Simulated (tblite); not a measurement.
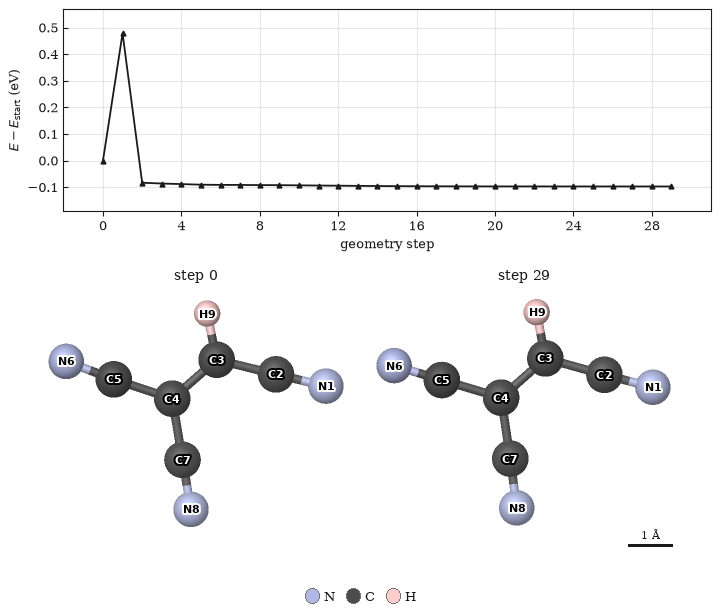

First and last geometry of a relaxation of C5HN3, with the history of the run. A ball-and-stick model, seen face on.

The calculation used tblite, GFN2-xTB geometry optimisation, gas phase. 

**Read the history and describe the run.**

It converged. N6 moves most after the best rigid fit: 0.096 Å. By element the largest moves are N 0.096 Å, H 0.045 Å, C 0.034 Å. Among the contacts that change: N1–C2 1.174 → 1.146 Å, C5–N6 1.165 → 1.144 Å, C4–C7 1.428 → 1.420 Å, C4–C5 1.413 → 1.419 Å. Bond angles that change, for instance: C5–C4–C7 118.3° → 115.5°, C4–C5–N6 177.5° → 179.7°. The energy falls by 0.097 eV in 29 geometry steps. The run took 0.09 s on 1 thread of Arm Neoverse V2, on a shared host.
